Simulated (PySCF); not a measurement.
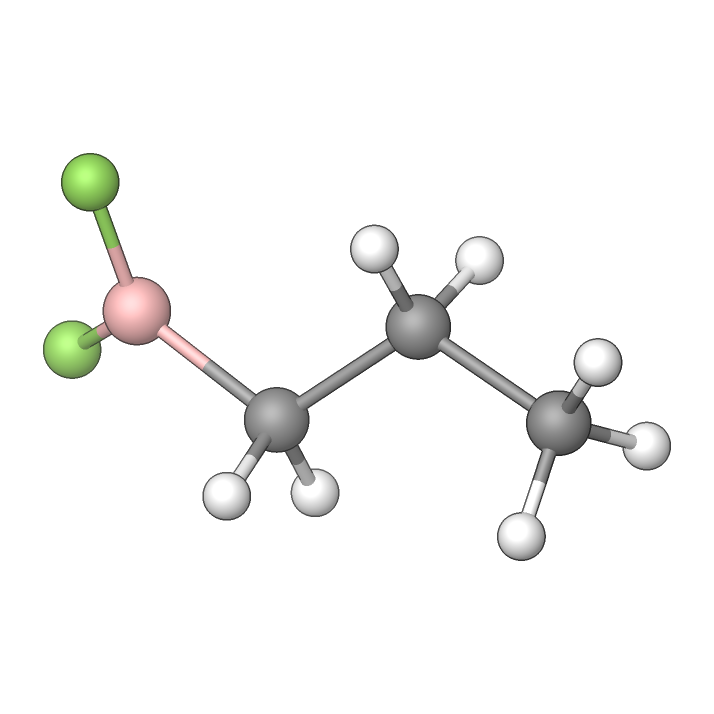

A ball-and-stick model of a molecule. Every bond is drawn as one stick, whatever its order. Colours: carbon grey, boron pink, fluorine green, hydrogen white.

Geometry: a frame of a GFN2-xTB molecular-dynamics simulation, not a minimum.

Identify the structure.

Formula C₃H₇BF₂. As SMILES it reads `CCCB(F)F`. It has no ring. Coordination: 3 C tetrahedral; 1 B trigonal planar.

The PBE0/pcSseg-1 NMR shielding run behind this (13 atoms in its input) took 28 s (wall time) on one thread (processor not recorded).
